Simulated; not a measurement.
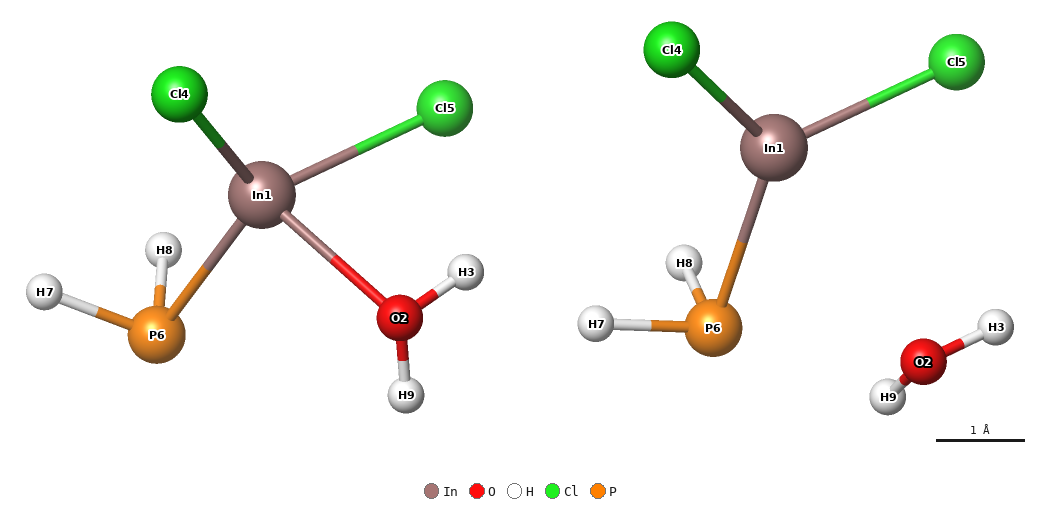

Two geometries of InPH$_{4}$OCl$_{2}$, drawn at one scale. One is the start of a relaxation, the other its converged end. The picture is a ball-and-stick view, seen at a tilt.

Level of theory: RKS PBE-D4/def2-SVP. (no spin polarisation; force threshold 0.03 eV/Å; at most 50 steps)

Which of the two is the end point?

The left one is the relaxed one. The run was meant to prepare an end point of a later path (reaction) calculation, from a guessed geometry; whether the relaxed structure still is that end point isn't judged here. The largest move after the best rigid fit is that of H3, 0.64 Å. Largest moves by element: H 0.64 Å, Cl 0.63 Å, In 0.55 Å, O 0.50 Å, P 0.49 Å. Among the contacts that change: In1–O2 3.174 → 2.375 Å, In1–H3 3.338 → 2.588 Å, In1–Cl5 2.376 → 2.428 Å, In1–P6 2.496 → 2.519 Å. New bonds form, among them: In1–O2 (3.17 → 2.37 Å). Bond angles that change, for instance: In1–P6–H8 92.8° → 90.1°, H3–O2–H9 102.5° → 104.9°, Cl4–In1–Cl5 114.7° → 112.6°. After 11 geometry steps the energy has fallen by 47.4 kJ/mol. Largest force component: 0.63 eV/Å at the start, 0.013 eV/Å at the end. The run took 20 s on 4 threads of Arm Neoverse V1, with other jobs on the host, peak memory 0.18 GiB.

Limits of the set-up: the start holds two separate molecules, 2.6 Å apart at their closest, whose relative position is a soft coordinate.
